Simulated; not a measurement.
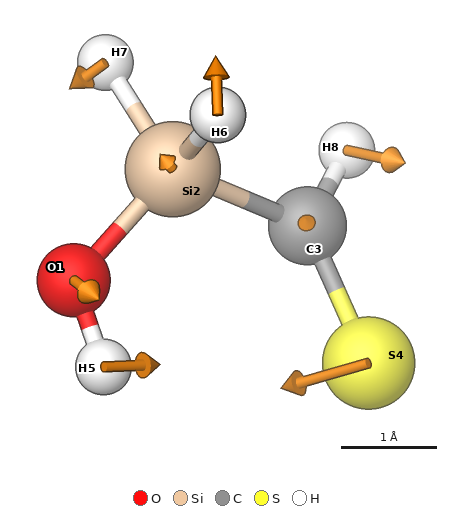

A relaxation of CH₄OSSi (coarse preliminary run). The starting structure is drawn; orange arrows show the displacements, 2 times their true length. The two geometries are superimposed by the best rigid fit.

A ball-and-stick model, seen at a tilt.

The start comes from a force field.

These are results of an electronic-structure code, RKS PBE-D4/def2-SVP, not measurements. Settings: force threshold 0.03 eV/Å; at most 200 steps.

### What happened in the run?

S4 moves most after the best rigid fit: 0.57 Å. By element the largest moves are S 0.57 Å, H 0.48 Å, O 0.28 Å, Si 0.12 Å, C 0.10 Å. Some distances before and after: O1–Si2 1.602 → 1.669 Å, C3–H8 1.161 → 1.113 Å, C3–S4 1.594 → 1.639 Å, Si2–C3 1.863 → 1.907 Å. Bond angles that change, for instance: Si2–O1–H5 119.9° → 107.8°, Si2–C3–H8 114.3° → 122.1°, O1–Si2–C3 112.4° → 105.9°. Among other motions, groups turn about Si2–C3 by about 35°, O1–Si2 by about 30°. Over 8 geometry steps the energy falls by 0.338 eV. Largest force component: 2.4 eV/Å at the start, 0.015 eV/Å at the end.

Cost: the run behind this (8 atoms in its input) took 17 s (wall time) on 2 threads of Arm Neoverse V1. Launch command: `dft run in.yaml --threads 2 --pin off --events-out ev --progress --plain --max-ram 4352MiB`. The host was shared with other jobs. The program was a development build.
